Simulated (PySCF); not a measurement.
## Atomic calculation for Cl²⁺

Cl²⁺, configuration 1s2 2s2 2p6 3s1 3p4, multiplicity 2. Computed at this level: unrestricted PBE, dyall-av2z, non-relativistic, point nucleus (PySCF).

Input file:
```python
from pyscf import gto, scf, dft, mp, cc
import basis_set_exchange as bse
mol = gto.M(atom="Cl 0 0 0", charge=2, spin=1, symmetry="D2h",
            basis=gto.basis.parse(bse.get_basis("dyall-av2z", elements=["Cl"], fmt="nwchem")))
mf = dft.UKS(mol, xc="PBE")
mf.irrep_nelec = {'Ag': (2, 3), 'B1u': (2, 1), 'B2u': (2, 2), 'B3u': (2, 1)}
mf.kernel()
```

The script is an equivalent of what the driver set up; the driver started from orbitals of its own, so the log can be shorter than this script's would be, and it computed the properties (radii, ⟨L²⟩, response) afterwards. It held the occupations shell by shell, which the script's counts by irreducible representation don't always enforce.

Hardware: 1 CPU thread, shared host.

Log (extracts):
```
damping factor = 0
level_shift factor = 0
DIIS = <class 'pyscf.scf.diis.CDIIS'>
diis_start_cycle = 1
diis_space = 10
diis_damp = 0
SCF conv_tol = 1e-09
SCF conv_tol_grad = None
number electrons alpha = 8  beta = 7
XC functionals = PBE
    J. P. Perdew, K. Burke, and M. Ernzerhof.,  Phys. Rev. Lett. 77, 3865 (1996)
    J. P. Perdew, K. Burke, and M. Ernzerhof.,  Phys. Rev. Lett. 78, 1396 (1997)
    J. P. Perdew, K. Burke, and M. Ernzerhof.,  Phys. Rev. Lett. 77, 3865 (1996)
    J. P. Perdew, K. Burke, and M. Ernzerhof.,  Phys. Rev. Lett. 78, 1396 (1997)
cycle= 1 E= -458.034592758725  delta_E= -0.00999  |g|= 0.0196  |ddm|= 0.111
cycle= 2 E= -458.034740245216  delta_E= -0.000147  |g|= 0.0101  |ddm|= 0.0359
cycle= 3 E= -458.034766020668  delta_E= -2.58e-05  |g|= 0.00155  |ddm|= 0.00822
cycle= 4 E= -458.034766141311  delta_E= -1.21e-07  |g|= 8.13e-05  |ddm|= 0.000357
cycle= 5 E= -458.034766143228  delta_E= -1.92e-09  |g|= 3.8e-06  |ddm|= 9.51e-05
cycle= 6 E= -458.034766143233  delta_E= -5.06e-12  |g|= 1.37e-07  |ddm|= 5.83e-06
converged SCF energy = -458.034766143233  <S^2> = 1.7500437  2S+1 = 2.828458
```

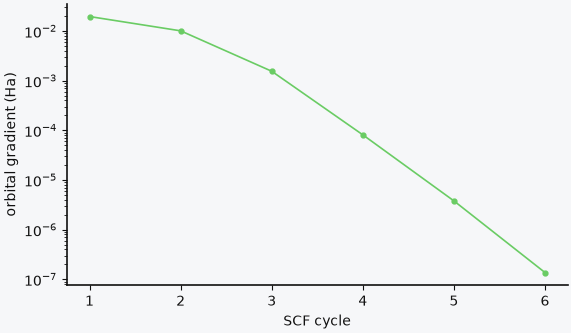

Fig. 1: Convergence: orbital gradient against the SCF cycle. The residual falls at every step. It goes from 0.020 to 1.4×10⁻⁷ in 6 steps.

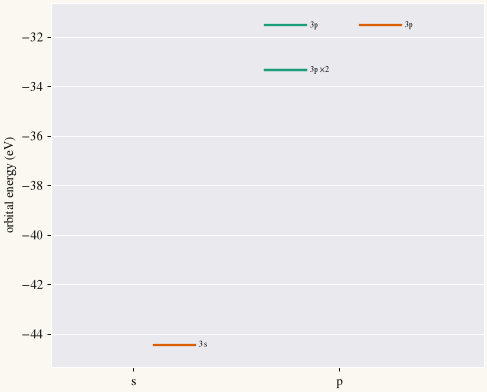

Fig. 2: Orbital energies of the mean field, from the top down to −44.4 eV, by angular momentum, α spin at the left of each column and β at the right; ×n counts the orbitals under one label. Empty levels that the record names by l alone aren't drawn. The highest filled orbital is 3p β at −31.5 eV, the lowest empty one s α at −45.9 eV.

Summary:

- outcome: converged
- total energy: −458.034766 hartree
- kinetic energy: 457.531341 hartree
- ⟨S²⟩: 1.750
- ⟨L²⟩: 2.00
- SCF iterations: 6
- CPU time: 0.53 s (integrals apart)

Notes:

The driver held the occupations shell by shell, and empty s levels lie below the filled 3p. This is not the ground configuration of the species. ⟨S²⟩ is 1.75 where a pure state of this multiplicity has 0.75, so the determinant is spin-contaminated.
